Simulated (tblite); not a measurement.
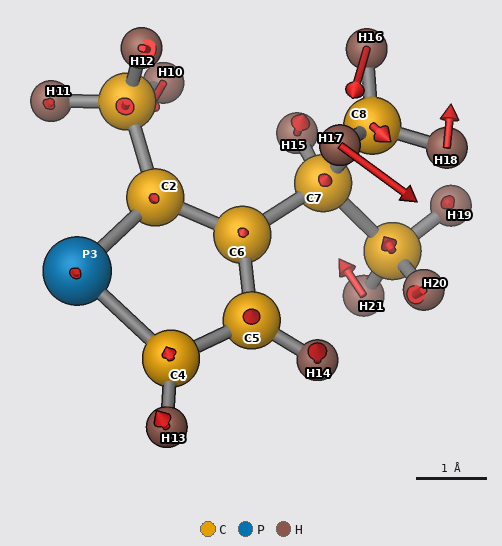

This is a relaxation of C8H12P (charge −1). The starting structure is drawn; red arrows show the displacements, at their true length. The two geometries are superimposed by the best rigid fit.

The picture is a ball-and-stick view, seen at a tilt.

These are results of GFN2-xTB geometry optimisation, gas phase in tblite 0.8.0, not measurements. 

**Describe the change and its energy.**

The atom that moves furthest after the best rigid fit is an H atom (1.40 Å). By element the largest moves are H 1.40 Å, C 0.46 Å, P 0.19 Å. Among the contacts that change: C–P 1.848 → 1.744 Å, C–C 1.343 → 1.404 Å, C–P 1.721 → 1.757 Å, C–H 1.127 → 1.093 Å. Bond angles that change, for instance: C–C–H 104.7° → 111.3°, H–C–H 114.1° → 108.1°, P–C–H 128.4° → 122.4°. Groups turn about C–C by about 55°, C–C by about 30°, C–C by about 25°. After 185 geometry steps the energy has fallen by 16.6 kcal/mol.
